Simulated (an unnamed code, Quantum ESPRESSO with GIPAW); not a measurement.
# ²⁹Si NMR of amorphous B₄Si₁₃O₃₂, atom by atom

The model of amorphous boron-doped silica has 49 atoms (B₄Si₁₃O₃₂). It was melted and quenched by classical molecular dynamics and then relaxed with PBE. Each point is one Si atom, with its shielding from a GIPAW calculation (PBE, Quantum ESPRESSO), turned into a shift against tetramethylsilane by a line through measured crystals, and the mean angle at its bridging oxygens. All of them sit in tetrahedra with four bridging oxygens.

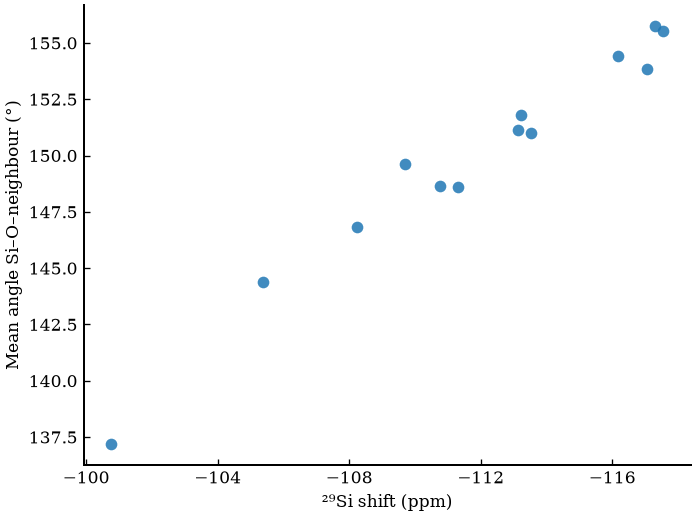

The shift falls as the angle opens, by 0.96 ppm a degree (correlation −0.98). How widely the values spread hangs on the fast quench and the small cell; the trend doesn't.

Wall times in the study that this comes from, which may hold more runs than are used here (PBE, Si13B4O32, 49 atoms), on shared hosts:

| program | run | k-mesh | cutoff | hardware | wall time |
| --- | --- | --- | --- | --- | --- |
| unnamed code | cell relaxation | 2×2×2 | 420 eV | 4 threads of Arm Neoverse V1 | 7.6 min |
| unnamed code | SCF and fields at the nuclei | 2×2×2 | 420 eV | 4 threads of Arm Neoverse V1 | 36 s |

Each time is that of one step. Some steps read the files of earlier runs, which need not all be listed here.

[This study's Quantum ESPRESSO runs used a patched development version (8.0dev).]
